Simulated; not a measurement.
**Single-point calculation of PH2**

PH2, multiplicity 2, computed with CCSD(T)/def2-SVP, UHF.

The geometry was optimised with B3LYP/def2-SVP.

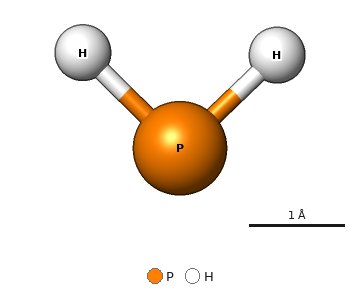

Figure 1. The structure as given in the input (ball-and-stick view, seen on its broad side).

### Input
```yaml
crystal:
  periodic: [false, false, false]
  atoms:
    - symbol: P
      position_ang: [-0.668438, 0.412330, 1.779198]
    - symbol: H
      position_ang: [-0.838035, 1.816244, 1.536553]
    - symbol: H
      position_ang: [-2.044997, 0.153196, 1.468469]
basis:
  gaussian: {orbitals: def2-SVP}
magnetization: {spin_polarized: true, initial_magnetization: 1}
correlation: {method: ccsd_t, frozen_orbitals: {H: 0, P: 5}}
scf: {omitted_lower_state_checks: [cluster_reference, increment]}
```

Launch command:
```bash
dft run job.yaml --threads 8 --pin off --max-ram 17400MiB --events-out events.jsonl --progress --plain --runs-dir runs
```

### Output
```
Functional definition: HF
  name "HF"
  exchange = exact_x
  correlation = 0
these checks for a lower state are left out or cut short: cluster_reference, increment
264 factors; integrals over basis functions are off by at most 8.4e-4 eV
mean field evaluation 1: about -9299.4298 eV, gradient 6.2e0 eV
mean field evaluation 2: about -9299.4305 eV, gradient 6.2e0 eV
mean field evaluation 4: about -9299.8498 eV, gradient 4.8e-1 eV
mean field evaluation 8: about -9299.8535 eV, gradient 1.9e-6 eV
mean field -9299.85353156 eV, -341.7633136177 hartree, gradient 3.9e-6 eV, S^2 0.763325; 0 other end points of the search recorded, 0 dependent functions left out
5 core orbitals not correlated: weight in the atoms' cores, before any rotation towards them, 1.000 or more for the frozen orbitals, at most 0.000 for the correlated occupied ones
reference -9299.85353156 eV, -341.7633136177 hartree; 4, 3 occupied and 19, 20 virtual orbitals, 264 factors
second order -2.88153280 eV of doubles, -0.00000000 eV of singles
cycle   1  -3.38754812 eV  change   -5.1e-1 eV  update   5.2e-2
cycle   2  -3.57224881 eV  change   -1.8e-1 eV  update   1.9e-2
cycle   3  -3.58153674 eV  change   -9.3e-3 eV  update   4.9e-3
cycle   4  -3.58203144 eV  change   -4.9e-4 eV  update   1.4e-3
cycle   5  -3.58177536 eV  change    2.6e-4 eV  update   4.5e-4
cycle   6  -3.58179802 eV  change   -2.3e-5 eV  update   1.4e-4
cycle   7  -3.58183878 eV  change   -4.1e-5 eV  update   4.2e-5
cycle   8  -3.58183239 eV  change    6.4e-6 eV  update   1.5e-5
cycle   9  -3.58183241 eV  change   -2.2e-8 eV  update   5.6e-6
perturbative correction -0.07577880 eV, -0.0027848195 hartree
Total energy: -9303.51114277 eV, -341.8977283503 hartree
Checks for a lower state left out: cluster_reference, increment
```

### Key numbers

- outcome: converged
- total energy: −341.897728 hartree
- SCF energy: −341.763314 hartree
- MP2 energy: −341.869208 hartree
- CCSD energy: −341.894944 hartree
- correlation energy: −0.134415 hartree
- (T) correction: −0.002785 hartree
- basis functions: 28
- T1 diagnostic: 0.012
- ⟨S²⟩: 0.763
- SCF solution under orbital rotations: stable
- hardware: 8 threads of Arm Neoverse V2, 24 GiB of memory available, shared host
- peak memory: 0.085 GiB

The run behind this (3 atoms in its input) took 0.16 s (wall time) on 8 threads of Arm Neoverse V2. The machine was shared, so the time is rough. The program was a development build.
